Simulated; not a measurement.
**AlB₂FH₂ with the probe Li+: a probe moved round a molecule**

How does the energy of AlB₂FH₂ (SMILES F[B]1[BH][AlH]1) with the probe Li+ change over two coordinates at once? A grid of runs gives the map.

Method: RKS SPW92 (LDA)/def2-TZVP; program: unnamed code.

**1. The system as given**

SMILES `F[B]1[BH][AlH]1`, 6 atoms, charge 0, spin multiplicity 1.

Atoms are counted from 1 here; the program's logs count them from 0.

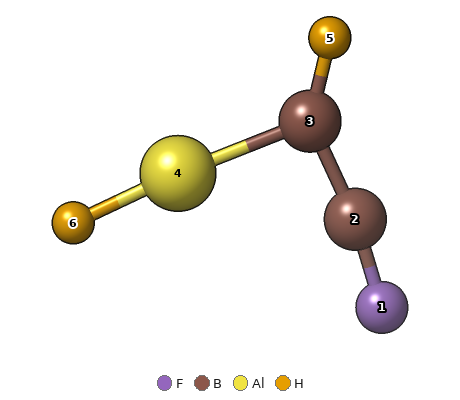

Start geometry, drawn with fluorine purple, boron brown, aluminium yellow, hydrogen amber; atoms are numbered from 1 in the order of the file.

Geometry (Å):

```xyz
6

F    -0.63536   -2.02590    1.08652
B     0.17458   -1.18635    0.50228
B     0.95509   -0.08317   -0.21550
Al   -0.60925    1.09929   -0.35006
H     2.06115    0.21703   -0.59913
H    -1.94621    1.97909   -0.42410
```

This geometry comes from a loose relaxation at PBE in a small basis, which is not shown.

**2. The minimum at this level**

input.yaml

```yaml
crystal:
  periodic: [false, false, false]
  atoms:
    - { symbol: F, position_ang: [-0.635356, -2.025896, 1.086518] }
    - { symbol: B, position_ang: [0.17458, -1.186347, 0.502278] }
    - { symbol: B, position_ang: [0.955089, -0.083174, -0.215496] }
    - { symbol: Al, position_ang: [-0.609253, 1.099293, -0.350059] }
    - { symbol: H, position_ang: [2.061147, 0.21703, -0.599133] }
    - { symbol: H, position_ang: [-1.946206, 1.979094, -0.424099] }
basis:
  gaussian: { orbitals: def2-TZVP }
hamiltonian:
  xc: lda
output:
  forces: true
relax:
  f_tol: 0.003
  max_steps: 120
```

Launch:

```console
dft run input.yaml --threads 1 --pin off --max-ram 2560MiB --backend cpu --events-out ev --progress --plain --runs-dir out
```

Log, cut to the lines that bear on the results:

```text
Warning: RAYON_NUM_THREADS=1 ignored (pool sized by the plan → 1); use --threads N
[...]
Functional definition: SPW92
[...]
841 factors; their error is unknown
[...]
mean field -10638.06086011 eV, -390.9415258725 hartree, gradient 7.0e-5 eV, S^2 0.000000; 0 other end points of the search recorded, 0 dependent functions left out
[...]
reference -10638.06090030 eV, -390.9415273494 hartree; 17, 17 occupied and 125, 125 virtual orbitals, 841 factors
relax step   1: F+E_penalty+E_count = -10638.06086011 eV  Δ(F+E_penalty+E_count) = +0.000e0 eV  max|allowed force component| = 4.969e-1 eV/Å  Δτ_max = 0.0000 Å  (29 SCF iters, accepted)
[...]
relax step   7: F+E_penalty+E_count = -10638.09464637 eV  Δ(F+E_penalty+E_count) = -8.751e-5 eV  max|allowed force component| = 5.485e-3 eV/Å  Δτ_max = 0.0087 Å  (33 SCF iters, accepted)
[...]
relax step   8: F+E_penalty+E_count = -10638.09466758 eV  Δ(F+E_penalty+E_count) = -2.121e-5 eV  max|allowed force component| = 2.885e-3 eV/Å  Δτ_max = 0.0061 Å  (33 SCF iters, accepted)
841 factors; their error is unknown
mean field -10638.09466758 eV, -390.9427682740 hartree, gradient 2.4e-5 eV, S^2 0.000000; 1 other end points of the search recorded, 0 dependent functions left out
[...]
reference -10638.09470769 eV, -390.9427697480 hartree; 17, 17 occupied and 125, 125 virtual orbitals, 841 factors
Total energy: -10638.09470769 eV, -390.9427697480 hartree
Atom 0 at    -0.684746    -1.941391     1.058103 Å, force     0.002669     0.001035    -0.000599 eV/Å
Atom 1 at     0.160656    -1.149009     0.486631 Å, force    -0.002885     0.000783    -0.000821 eV/Å
Atom 2 at     0.985110    -0.103691    -0.199632 Å, force     0.001022    -0.001831     0.001777 eV/Å
Atom 3 at    -0.587457     1.033121    -0.326920 Å, force    -0.001233    -0.000136    -0.000152 eV/Å
Atom 4 at     2.046058     0.252154    -0.619539 Å, force     0.000389    -0.000122    -0.000290 eV/Å
Atom 5 at    -1.919621     1.908815    -0.398634 Å, force     0.000038     0.000271     0.000085 eV/Å
Dipole moment:    -0.338151     0.305669    -0.054420 e Å
```

Run time: 20 s. Hardware: 1 thread of Arm Neoverse V1, shared host; peak memory 0.21 GiB.

Step by step:

```csv
step,energy from step 1 (eV),largest force component (eV/Å)
1,0.0000,0.4969
2,-0.0262,0.1767
3,-0.0318,0.0712
4,-0.0325,0.0525
5,-0.0336,0.0316
6,-0.0337,0.0235
7,-0.0338,0.0055
8,-0.0338,0.0029
```

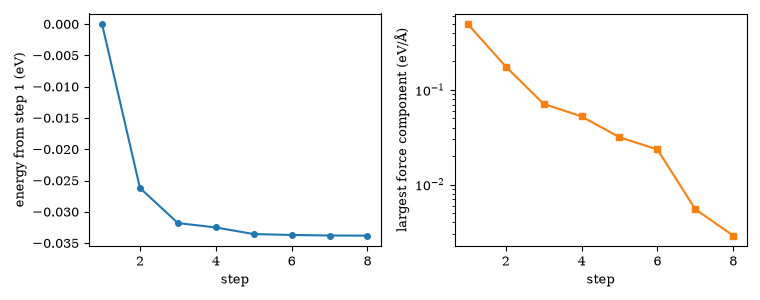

Energy and largest force along the relaxation.

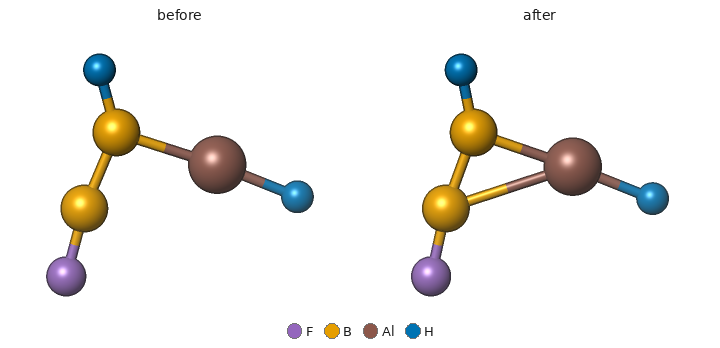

Before and after, at one scale.

Bonds that changed most:

| bond | before (Å) | after (Å) | change (Å) |
| --- | --- | --- | --- |
| B2–Al4 | 2.562 | 2.446 | -0.116 |
| B2–B3 | 1.530 | 1.498 | -0.032 |
| B3–Al4 | 1.966 | 1.945 | -0.021 |
| B3–H5 | 1.209 | 1.195 | -0.013 |
| F1–B2 | 1.305 | 1.292 | -0.013 |
| Al4–H6 | 1.602 | 1.596 | -0.006 |

**3. Reference: Li+ by itself**

input.yaml

```yaml
crystal:
  periodic: [false, false, false]
  atoms:
    - { symbol: Li, position_ang: [0.0, 0.0, 0.0] }
total_charge: 1
basis:
  gaussian: { orbitals: def2-TZVP }
hamiltonian:
  xc: lda
```

Launch:

```console
dft run input.yaml --threads 1 --pin off --max-ram 2560MiB --backend cpu --events-out ev --progress --plain --runs-dir out
```

Log:

```text
Warning: RAYON_NUM_THREADS=1 ignored (pool sized by the plan → 1); use --threads N
Engine: dft, aarch64-unknown-linux-gnu
[... 1 set-up line as earlier in the session ...]
  exchange = slater_x
  correlation = pw_c
122 factors; their error is unknown
mean field evaluation 1: about -194.3445 eV, gradient 1.7e0 eV
mean field evaluation 2: about -194.3466 eV, gradient 3.9e-1 eV
mean field evaluation 4: about -194.3465 eV, gradient 2.6e-3 eV
mean field evaluation 8: about -194.3465 eV, gradient 2.6e-6 eV
mean field -194.34653303 eV, -7.1421033559 hartree, gradient 2.6e-6 eV, S^2 0.000000; 0 other end points of the search recorded, 0 dependent functions left out
reference -194.34653942 eV, -7.1421035907 hartree; 1, 1 occupied and 13, 13 virtual orbitals, 122 factors
Total energy: -194.34653942 eV, -7.1421035907 hartree
```

Wall time 0.1 s (1 thread of Arm Neoverse V1, shared host); peak memory 0.059 GiB.

**4. Setting up the map**

The probe is moved over the plane through the molecule's long axis and the normal of its main plane (x and y are the axes of that plane, centred on the molecule).

The axes are (1) x of the probe's Li atom: 19 values from −5.49 Å; (2) z of the probe's Li atom: 11 values from −3.05 Å.

Nothing else is relaxed (molecule and probe rigid). Energies count from molecule and probe far apart, each relaxed in its own basis (no counterpoise correction). Points are written as (first, second).

The probe Li+ moves over a plane: the plane through the molecule's long axis and the normal of its main plane. The molecule is turned into the frame of its main axes, as the inputs below show.

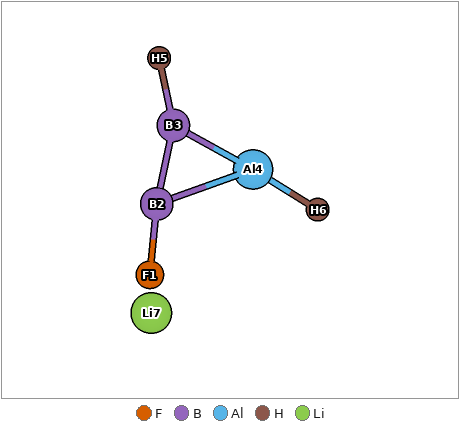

The geometry at (−3.66 Å, 1.83 Å).

Below, 3 of the grid's runs; all are launched alike.

**5. The run at (−3.66 Å, 1.83 Å)**

input.yaml

```yaml
crystal:
  periodic: [false, false, false]
  atoms:
    - { symbol: F, position_ang: [-1.685721, -0.440286, 0.000665] }
    - { symbol: B, position_ang: [-0.616585, 0.28504, -0.001232] }
    - { symbol: B, position_ang: [0.724779, 0.951456, 0.000627] }
    - { symbol: Al, position_ang: [1.577528, -0.796209, -5.9e-05] }
    - { symbol: H, position_ang: [1.368806, 1.958303, -0.00616] }
    - { symbol: H, position_ang: [2.206493, -2.26285, 0.002782] }
    - { symbol: Li, position_ang: [-3.66, 0.0, 1.83] }
total_charge: 1
basis:
  gaussian: { orbitals: def2-TZVP }
hamiltonian:
  xc: lda
output:
  forces: true
```

Launch:

```console
dft run input.yaml --threads 1 --pin off --max-ram 2560MiB --backend cpu --events-out ev --progress --plain --runs-dir out
```

Log, cut to the lines that bear on the results:

```text
Warning: RAYON_NUM_THREADS=1 ignored (pool sized by the plan → 1); use --threads N
[...]
[... 1 set-up line as earlier in the session ...]
[...]
970 factors; their error is unknown
[...]
mean field -10832.83763651 eV, -398.0994403806 hartree, gradient 1.1e-5 eV, S^2 0.000000; 0 other end points of the search recorded, 0 dependent functions left out
[...]
reference -10832.83769611 eV, -398.0994425708 hartree; 18, 18 occupied and 138, 138 virtual orbitals, 970 factors
Total energy: -10832.83769611 eV, -398.0994425708 hartree
Atom 0 at    -1.685721    -0.440286     0.000665 Å, force    -1.479640    -0.705508     0.220512 eV/Å
Atom 1 at    -0.616585     0.285040    -0.001232 Å, force     1.623463     0.823841    -0.068540 eV/Å
Atom 2 at     0.724779     0.951456     0.000627 Å, force    -0.626060     0.016139     0.072546 eV/Å
Atom 3 at     1.577528    -0.796209    -0.000059 Å, force     0.183676    -0.189883     0.015590 eV/Å
Atom 4 at     1.368806     1.958303    -0.006160 Å, force     0.063392    -0.025152    -0.001440 eV/Å
Atom 5 at     2.206493    -2.262850     0.002782 Å, force    -0.050105     0.093010    -0.017239 eV/Å
Atom 6 at    -3.660000     0.000000     1.830000 Å, force     0.285274    -0.012447    -0.221429 eV/Å
Dipole moment:    -2.777076    -0.228746     1.494224 e Å
```

Wall time 2.7 s (1 thread of Arm Neoverse V1, shared host); peak memory 0.16 GiB.

Energy on the map's scale: −38 kJ/mol.

**6. Point (3.66 Å, −1.22 Å)**

Edit input.yaml of step 5 so:

```diff
@@ -9,3 +9,3 @@
     - { symbol: H, position_ang: [2.206493, -2.26285, 0.002782] }
-    - { symbol: Li, position_ang: [-3.66, 0.0, 1.83] }
+    - { symbol: Li, position_ang: [3.66, 0.0, -1.22] }
 total_charge: 1
```

Launch:

```console
dft run input.yaml --threads 1 --pin off --max-ram 2560MiB --backend cpu --events-out ev --progress --plain --runs-dir out
```

Log, cut to the lines that bear on the results:

```text
Warning: RAYON_NUM_THREADS=1 ignored (pool sized by the plan → 1); use --threads N
[...]
[... 1 set-up line as earlier in the session ...]
[...]
970 factors; their error is unknown
[...]
mean field -10832.48474420 eV, -398.0864718276 hartree, gradient 1.1e-5 eV, S^2 0.000000; 1 other end points of the search recorded, 0 dependent functions left out
[...]
reference -10832.48480005 eV, -398.0864738800 hartree; 18, 18 occupied and 138, 138 virtual orbitals, 970 factors
Total energy: -10832.48480005 eV, -398.0864738800 hartree
Atom 0 at    -1.685721    -0.440286     0.000665 Å, force     0.896573     0.625554     0.050030 eV/Å
Atom 1 at    -0.616585     0.285040    -0.001232 Å, force    -1.442105    -0.800235    -0.287980 eV/Å
Atom 2 at     0.724779     0.951456     0.000627 Å, force     1.159993     0.298930    -0.367347 eV/Å
Atom 3 at     1.577528    -0.796209    -0.000059 Å, force    -0.958978    -0.656110     0.762710 eV/Å
Atom 4 at     1.368806     1.958303    -0.006160 Å, force    -0.155117     0.149705     0.325048 eV/Å
Atom 5 at     2.206493    -2.262850     0.002782 Å, force     0.244156     0.013049     0.011139 eV/Å
Atom 6 at     3.660000     0.000000    -1.220000 Å, force     0.255478     0.369106    -0.493599 eV/Å
Dipole moment:     2.346384    -0.069018    -0.697091 e Å
```

Run time: 3.1 s. Hardware: 1 thread of Arm Neoverse V1, shared host; peak memory 0.15 GiB.

On the map this point reads −4.2 kJ/mol.

**7. Grid point (0.00 Å, −2.44 Å)**

Edit input.yaml of step 6 so:

```diff
@@ -9,3 +9,3 @@
     - { symbol: H, position_ang: [2.206493, -2.26285, 0.002782] }
-    - { symbol: Li, position_ang: [3.66, 0.0, -1.22] }
+    - { symbol: Li, position_ang: [0.0, 0.0, -2.44] }
 total_charge: 1
```

Launch:

```console
dft run input.yaml --threads 1 --pin off --max-ram 2560MiB --backend cpu --events-out ev --progress --plain --runs-dir out
```

Log, cut to the lines that bear on the results:

```text
Warning: RAYON_NUM_THREADS=1 ignored (pool sized by the plan → 1); use --threads N
[...]
[... 1 set-up line as earlier in the session ...]
[...]
970 factors; their error is unknown
[...]
mean field -10833.66476163 eV, -398.1298366683 hartree, gradient 1.1e-5 eV, S^2 0.000000; 0 other end points of the search recorded, 0 dependent functions left out
[...]
reference -10833.66481508 eV, -398.1298386323 hartree; 18, 18 occupied and 138, 138 virtual orbitals, 970 factors
Total energy: -10833.66481508 eV, -398.1298386323 hartree
Atom 0 at    -1.685721    -0.440286     0.000665 Å, force     0.242055     0.106041     0.096800 eV/Å
Atom 1 at    -0.616585     0.285040    -0.001232 Å, force    -0.653893    -0.133100     0.118663 eV/Å
Atom 2 at     0.724779     0.951456     0.000627 Å, force    -0.195991     0.037218    -0.547621 eV/Å
Atom 3 at     1.577528    -0.796209    -0.000059 Å, force     0.576283    -0.590003     0.398353 eV/Å
Atom 4 at     1.368806     1.958303    -0.006160 Å, force     0.039817     0.020840    -0.109154 eV/Å
Atom 5 at     2.206493    -2.262850     0.002782 Å, force    -0.069430     0.121795     0.002441 eV/Å
Atom 6 at     0.000000     0.000000    -2.440000 Å, force     0.061159     0.437209     0.040518 eV/Å
Dipole moment:     0.290367    -0.190945    -1.420653 e Å
```

Run time: 2.9 s. Hardware: 1 thread of Arm Neoverse V1, shared host; peak memory 0.16 GiB.

That is −118 kJ/mol from the zero.

**8. The map**

160 points were computed, and 49 have no value (skipped by design, atoms too close, or no result). Energies in kJ/mol, from molecule and probe far apart, each relaxed in its own basis (no counterpoise correction); the table lists every other line.

```
z of the probe's Li atom (Å) ↓, x of the probe's Li atom (Å) →  −5.49  −4.27  −3.05  −1.83  −0.61  0.61  1.83  3.05  4.27  5.49
                                                          3.05     −9    −15    −28    −54    −86   −99   −77   −42   −12     2
                                                          2.44    −11    −19    −40    −76   −109  −114   −79   −48   −14     3
                                                          1.83    −12    −25    −58    −90    −62   −29    29   −28   −12     6
                                                          1.22    −14    −32    −76      –      –     –     –    48    −4     9
                                                          0.61    −15    −38    −51      –      –     –     –     –     7    13
                                                          0.00    −15    −40      –      –      –     –     –     –    13    14
                                                         −0.61    −15    −38    −52      –      –     –     –     –     7    13
                                                         −1.22    −14    −32    −76      –      –     –     –    48    −4     9
                                                         −1.83    −12    −25    −58    −90    −62   −29    29   −28   −12     6
                                                         −2.44    −11    −19    −40    −76   −109  −114   −79   −47   −13     4
                                                         −3.05     −9    −15    −28    −54    −86   −99   −77   −41   −12     2
```

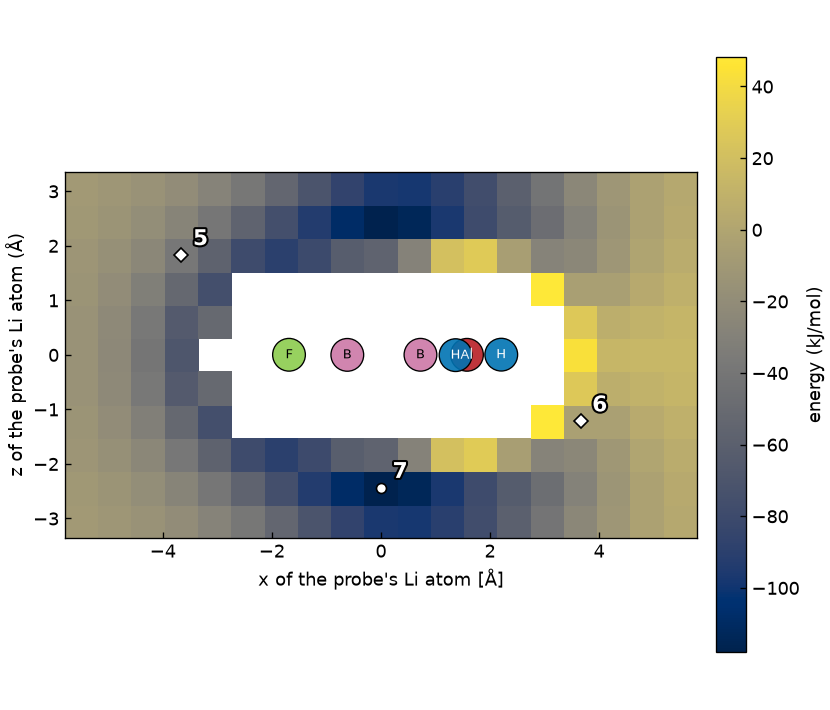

The map; numbers mark the steps of this session that print a point's run. The picture shows one coloured cell a grid point, labelled circles for the molecule's atoms, projected on the plane, blanks where no value was computed.

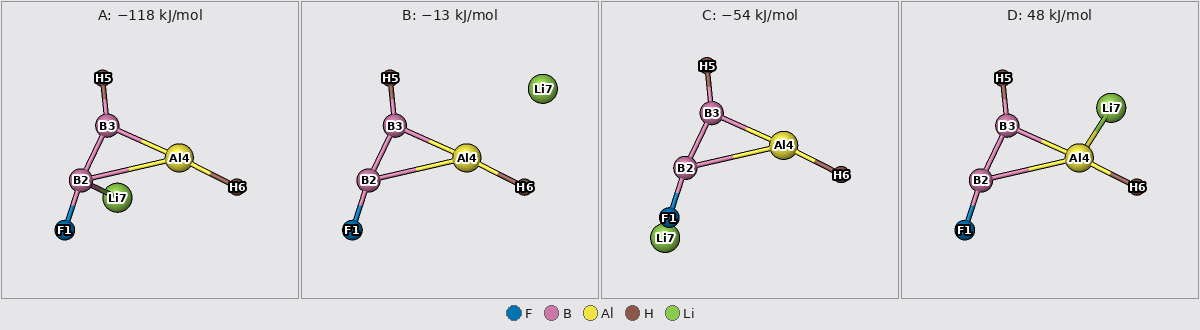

Structures on the grid, at one scale: A at (0.00 Å, −2.44 Å); B at (4.27 Å, −2.44 Å); C at (−1.83 Å, −3.05 Å); D at (3.05 Å, −1.22 Å).

The charge on the probe (e) at each point:

```
z of the probe's Li atom (Å) ↓, x of the probe's Li atom (Å) →  −5.49  −4.27  −3.05  −1.83  −0.61  0.61  1.83  3.05  4.27  5.49
                                                          3.05   1.00   0.99   0.96   0.90   0.84  0.81  0.83  0.85  0.89  0.94
                                                          2.44   1.00   0.99   0.96   0.90   0.83  0.79  0.83  0.86  0.88  0.93
                                                          1.83   1.00   0.99   0.95   0.88   0.80  0.75  0.80  0.88  0.88  0.93
                                                          1.22   1.00   0.98   0.94      –      –     –     –  0.86  0.90  0.94
                                                          0.61   1.00   0.98   0.90      –      –     –     –     –  0.92  0.96
                                                          0.00   1.00   0.98      –      –      –     –     –     –  0.94  0.98
                                                         −0.61   1.00   0.98   0.90      –      –     –     –     –  0.92  0.97
                                                         −1.22   1.00   0.98   0.94      –      –     –     –  0.86  0.90  0.94
                                                         −1.83   1.00   0.99   0.95   0.88   0.80  0.75  0.80  0.88  0.88  0.93
                                                         −2.44   1.00   0.99   0.96   0.90   0.83  0.79  0.83  0.86  0.88  0.93
                                                         −3.05   1.00   0.99   0.96   0.90   0.84  0.81  0.83  0.85  0.89  0.94
```

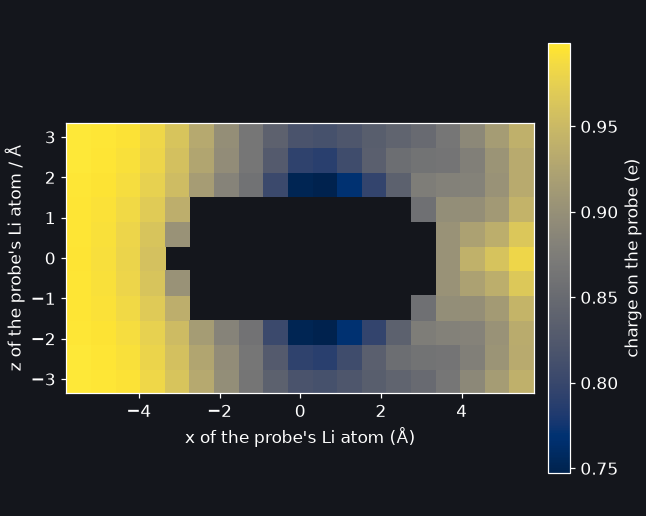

The charge on the probe over the grid. The picture shows one coloured cell a grid point, blanks where no value was computed.

**9. Outcome**

| quantity | value |
| --- | --- |
| lowest point | (0.00 Å, −2.44 Å) [nearest 1 B at 2.53 Å], −118 kJ/mol |
| highest computed point (blank points may lie higher) | (3.05 Å, −1.22 Å), 166 kJ/mol above the lowest |
| charge on the probe (e) | 0.75 at (0.61 Å, −1.83 Å) to 1.00 at (−5.49 Å, −3.05 Å); 0.79 at the lowest point |
| time for the whole task | 8.6 min on 1 thread, shared host |

In words: The lowest computed point is at (0.00 Å, −2.44 Å) [nearest 1 B at 2.53 Å], −118 kJ/mol from molecule and probe far apart, each relaxed in its own basis (no counterpoise correction). The grid is coarse, so the true minimum lies between grid points and may sit elsewhere than the lowest one. The highest computed point, (3.05 Å, −1.22 Å) [nearest 1 Al at 2.07 Å], lies 166 kJ/mol above the lowest. Between some neighbouring points the energy changes steeply; a change of electronic state there was not ruled out. Without a counterpoise correction the wells come out somewhat too deep.
